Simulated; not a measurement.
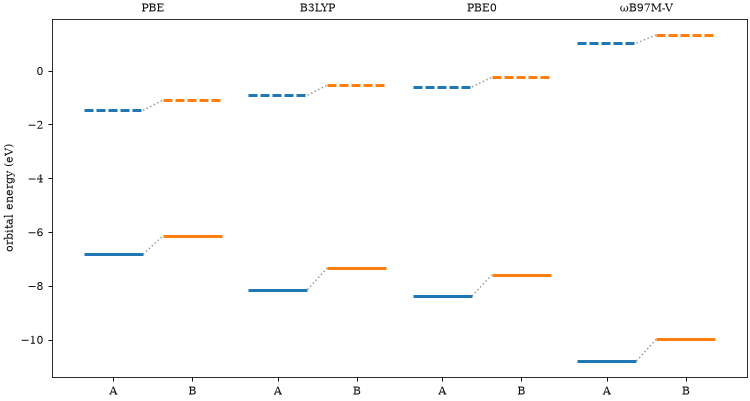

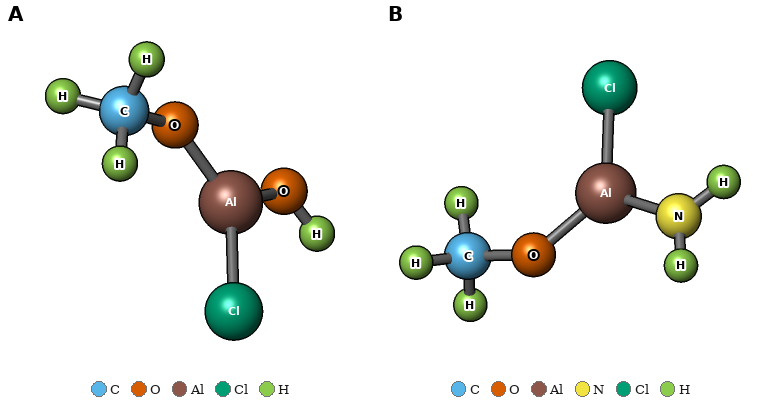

One change: A, CH₄AlClO₂ (SMILES C[O][Al]([OH])[Cl]), becomes B, CH₅AlClNO (SMILES C[O][Al]([NH2])[Cl]). OH on Al is replaced by NH₂. HOMO (solid) and LUMO (dashed) computed in def2-TZVPP at PBE0-D4/def2-TZVP geometries, both minima by their frequencies, gas phase. Empty levels above zero depend strongly on the basis.

### What does the change do to HOMO and LUMO?

PBE: the HOMO rises by 0.68 eV, the LUMO rises by 0.38 eV, and the separation goes from 5.35 to 5.06 eV. B3LYP: the HOMO rises by 0.80 eV, the LUMO rises by 0.38 eV, and the separation goes from 7.23 to 6.80 eV. PBE0: the HOMO rises by 0.78 eV, the LUMO rises by 0.36 eV, and the separation goes from 7.78 to 7.36 eV. ωB97M-V: the HOMO rises by 0.81 eV, the LUMO rises by 0.31 eV, and the separation goes from 11.82 to 11.32 eV.

### Do the functionals agree on the effect?

They agree on the direction for both levels; the HOMO shift lies between 0.68 and 0.81 eV and the LUMO shift between 0.31 and 0.38 eV, while the separations themselves differ by up to 6.5 eV between functionals.

Note: one conformer of each flexible molecule.
